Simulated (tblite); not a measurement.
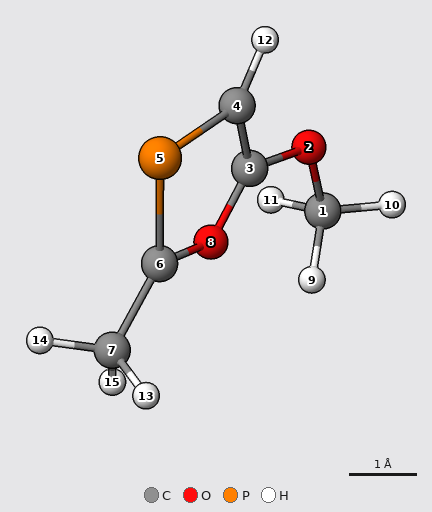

C5H7O2P, before the relaxation. The picture is a ball-and-stick view, seen from a free direction.

The calculation used tblite, GFN2-xTB geometry optimisation, gas phase.

```xyz
15

C    -2.3514   -1.0802   -0.3327
O    -2.1139    0.2792   -0.0329
C    -0.7557    0.7352    0.1280
C    -0.5424    2.0634    0.4161
P     1.2600    2.2105    0.5267
C     1.4323    0.3365    0.1060
C     2.6320   -0.5319   -0.0492
O     0.2297   -0.0264   -0.0093
H    -1.4770   -1.5259   -0.8656
H    -3.2839   -1.1900   -0.9569
H    -2.4320   -1.6188    0.6333
H    -1.2852    2.8242    0.5731
H     3.0780   -0.4625   -1.0239
H     3.3389   -0.4135    0.8071
H     2.2663   -1.5917    0.0584
```

> Predict the outcome.

The atom that moves furthest after the best rigid fit is H15 (0.78 Å). Largest moves by element: H 0.78 Å, P 0.20 Å, O 0.18 Å, C 0.16 Å. Some distances before and after: P5–C6 1.928 → 1.711 Å, O2–C3 1.442 → 1.343 Å, C6–O8 1.261 → 1.359 Å, C3–O8 1.253 → 1.338 Å. Among the angles between lasting bonds that change: C3–O8–C6 124.4° → 111.0°, P5–C6–O8 102.4° → 114.7°, C7–C6–O8 126.2° → 116.0°. Among other motions, torsion angles change about C6–C7 by about 45°, C1–O2 by about 30°. The energy falls by 33.8 kcal/mol in 114 geometry steps.

The structure at the end:

```xyz
15

C    -2.2851   -1.0433   -0.4568
O    -2.1046    0.3110   -0.0898
C    -0.8376    0.7090    0.1132
C    -0.4500    1.9633    0.4622
P     1.3069    2.0377    0.6230
C     1.3589    0.3789    0.2065
C     2.5363   -0.5236    0.0741
O     0.1461   -0.1855   -0.0340
H    -1.7748   -1.2669   -1.3979
H    -3.3581   -1.1757   -0.5763
H    -1.9106   -1.7155    0.3202
H    -1.1321    2.7760    0.6125
H     2.5915   -0.9397   -0.9322
H     3.4434    0.0375    0.2771
H     2.4655   -1.3551    0.7762
```

The end point in the same view:

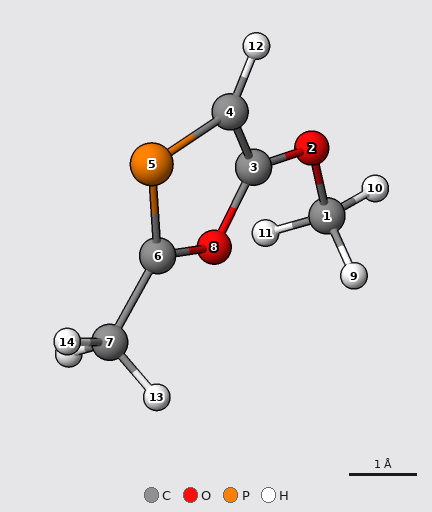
